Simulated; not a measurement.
## Electronic structure of B₂H₆OSi (SMILES B[SiH](B)O) in real space

The calculation's input:

```
crystal:
  periodic: [false, false, false]
  atoms:
    - { symbol: B, position_ang: [-1.3049, 0.8129, 0.0504] }
    - { symbol: Si, position_ang: [0.171, -0.2317, -0.4591] }
    - { symbol: B, position_ang: [0.8162, -1.1369, 1.1019] }
    - { symbol: O, position_ang: [1.4808, 0.7835, -1.1134] }
    - { symbol: H, position_ang: [-2.4041, 0.6503, -0.4752] }
    - { symbol: H, position_ang: [-1.2305, 1.7326, 0.8384] }
    - { symbol: H, position_ang: [-0.2079, -1.2222, -1.4563] }
    - { symbol: H, position_ang: [1.84396, -1.61869, 1.11259] }
    - { symbol: H, position_ang: [-0.01126, -1.68851, 1.85198] }
    - { symbol: H, position_ang: [1.0546, 1.0698, -1.9625] }
basis:
  gaussian: { orbitals: def2-SVP }
hamiltonian:
  xc: pbe0
relax:
  f_tol: 0.015
  max_steps: 40
output:
  orbitals: {}
```

Run with:

```sh
dft run input.yaml --threads 1 --pin off --max-ram 2048MiB --backend cpu --events-out ev --progress --plain --runs-dir out
```

The fields are those of the relaxed geometry.

Theory: RKS PBE0/def2-SVP.

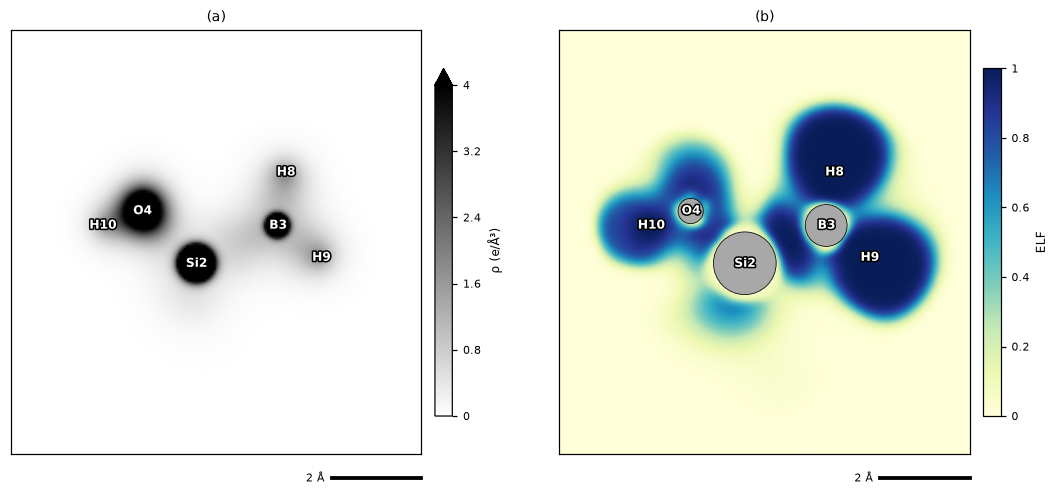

Figure 1. (a) total electron density; (b) ELF on the plane of atoms B3, Si2 and O4. Grey discs cover the atomic cores in the ELF map.

Q: What do the fields say about this system?

A:
- The section cuts through Si, B, O and H sites.
- Si–O (1.68 Å): the density is about 1 e/Å³ at the midpoint; the ELF peaks at about 0.85 between the atoms: a polar covalent bond.
- Si–B (2.00 Å): ρ at the midpoint is about 0.81 e/Å³; the ELF peaks at about 1 between the atoms, as expected for a covalent bond.
- O–H (0.96 Å): ρ at the midpoint is about 3.6 e/Å³; the ELF climbs to about 1 towards the hydrogen, as it does in any bond to H (an ordinary covalent bond to hydrogen).
- B–H (1.21 Å): the density is about 1.2 e/Å³ at the midpoint; the ELF climbs to about 1 towards the hydrogen; an ordinary covalent bond to hydrogen.
- The ELF also peaks beside O4, away from the bonds: lone-pair regions.

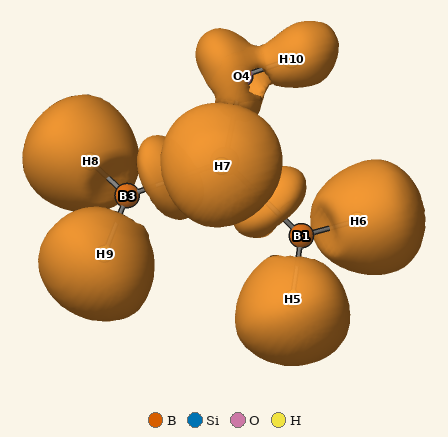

Figure 2. Isosurface of the electron localisation function at 0.8 (orange), seen across its widest extent. Core shells and regions of very low density are left out.

Q: Describe the localisation domains.

A: The ELF exceeds this value in two regions between bonded B–Si atoms (shared pairs), five regions around hydrogen nuclei and one joined region spread over several atoms (H, O), in which their bonds and any lone pairs are merged.

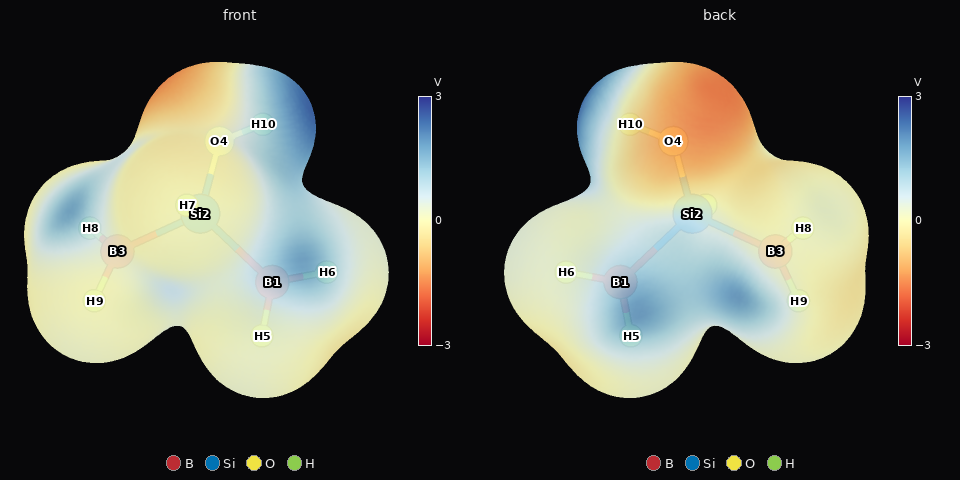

Figure 3. The electrostatic potential painted on the density surface at 0.002 e/bohr³, seen from the front and from behind; red is negative and blue positive.

Q: Where is the surface potential most negative and most positive?

A: The most negative region (about −1.6 V) lies over O4, the most positive (about +2.4 V) over H10. O4 is a likely acceptor of a hydrogen bond.

Time and hardware: the PBE0/def2-SVP relaxation behind this (10 atoms in its input) needed 39 s (wall time) on one thread of Arm Neoverse V2, with a peak memory of 0.18 GiB. The host was shared, and the program was a development build.
